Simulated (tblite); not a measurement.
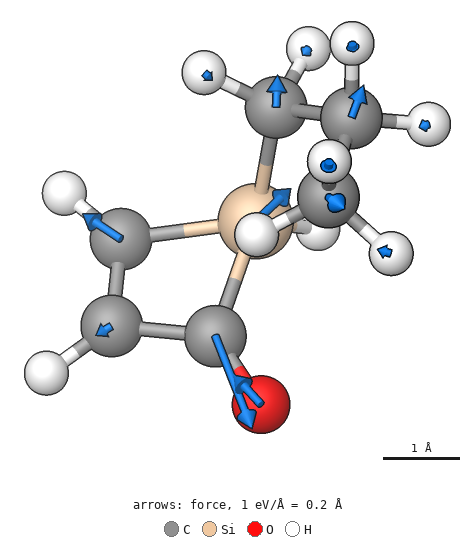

Starting geometry of C₆H₁₀OSi with the computed forces as blue arrows. Style: ball-and-stick. Shown from a free direction.

These are results of GFN2-xTB geometry optimisation, gas phase (tblite 0.8.0), not measurements. 

### What follows when this structure is relaxed?

It isn't relaxed: the largest force vector, on a C atom, is 7.83 eV/Å. The final displacements have little in common with the starting forces (cosine between the two patterns 0.10). The largest move after the best rigid fit is that of an H atom, 1.28 Å. By element the largest moves are H 1.28 Å, O 0.74 Å, C 0.42 Å, Si 0.19 Å. Some distances before and after: C–Si 1.789 → 1.955 Å, C–Si 1.819 → 1.907 Å, C–O 1.269 → 1.205 Å, C–Si 1.838 → 1.901 Å. Among the angles between lasting bonds that change: C–Si–C 109.1° → 117.0°, C–C–C 96.8° → 103.1°, Si–C–H 131.7° → 137.5°. Among other motions, torsion angles change about C–C by about 50°, C–Si by about 35°. The energy falls by 25.4 kcal/mol in 153 geometry steps.

Time and hardware: the GFN2-xTB geometry optimisation behind this (18 atoms in its input) took 1.9 s of wall time on one thread of Arm Neoverse N1, with a peak memory of 0.18 GiB. The host was shared, so the time is rough.
